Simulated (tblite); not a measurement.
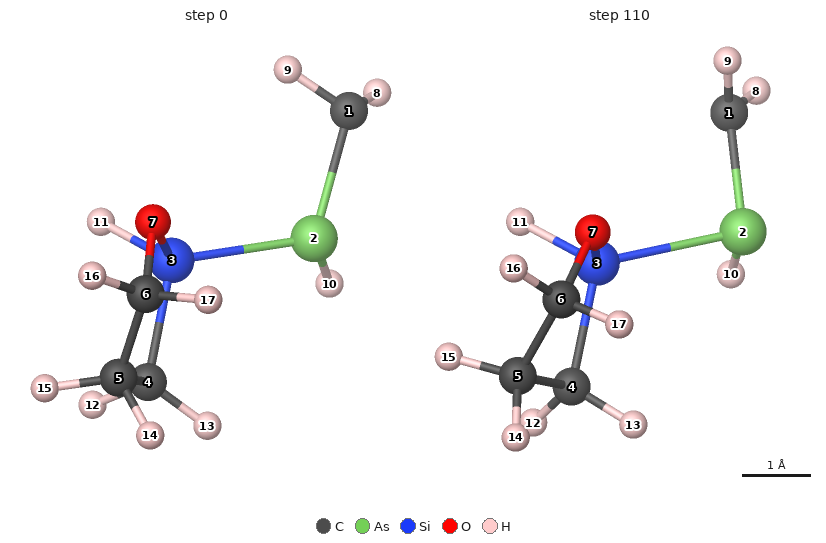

The structure of C4H10AsOSi (multiplicity 2) before (left) and after (right) a relaxation, at one scale.

Style: ball-and-stick. Shown from a free direction.

Method: tblite, GFN2-xTB geometry optimisation, gas phase. 

**What changed between the two?**

Over 110 geometry steps the energy falls by 30.4 kcal/mol. The largest move after the best rigid fit is that of H14, 0.71 Å. Largest moves by element: H 0.71 Å, C 0.60 Å, O 0.43 Å, As 0.27 Å, Si 0.19 Å. Near-neighbour distances that change, for instance: C1–As2 1.965 → 1.864 Å, Si3–O7 1.704 → 1.636 Å, As2–H10 1.571 → 1.504 Å, C5–C6 1.464 → 1.527 Å. Bond angles that change, for instance: Si3–As2–H10 112.4° → 94.9°, C1–As2–Si3 113.8° → 100.4°, C1–As2–H10 108.3° → 96.3°. The run took 0.7 s on 1 thread of Arm Neoverse V2 (shared host).
